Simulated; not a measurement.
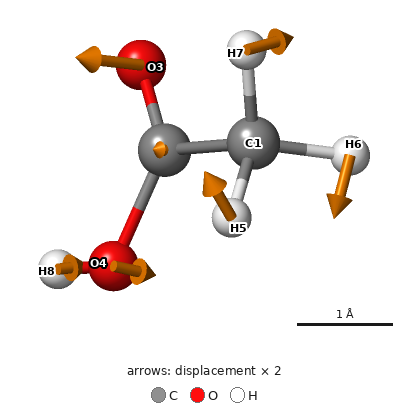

A relaxation of C₂H₄O₂. The starting structure is drawn; orange arrows show the displacements, magnified 2 times. The two geometries are superimposed by the best rigid fit.

A ball-and-stick model, seen from a free direction.

All numbers below come from RKS PBE0-D4/def2-TZVP. Settings: force threshold 0.005 eV/Å; at most 200 steps.

**What happened in the run?**

The atom that moves furthest after the best rigid fit is an O atom (0.44 Å). Largest moves by element: O 0.44 Å, H 0.35 Å, C 0.08 Å. Among the contacts that change: C–C 1.502 → 1.495 Å, C–O 1.340 → 1.346 Å. Among the angles between lasting bonds that change: C–O–H 110.5° → 106.5°. Among other motions, groups turn about C–C by about 40°. Over 14 accepted moves (17 points after the start) the energy falls by 0.025 eV. The largest force component goes from 0.47 to 0.0033 eV/Å. The line search rejected the trial steps at points 3, 6, 12 of the run, counted from 0. The forces were under the threshold at step 14 (counted from 0), but the run went on from there.

Timing: the PBE0-D4/def2-TZVP relaxation behind this (8 atoms in its input) needed 32 s (wall time) on 4 threads (processor not recorded). The program was a development build.
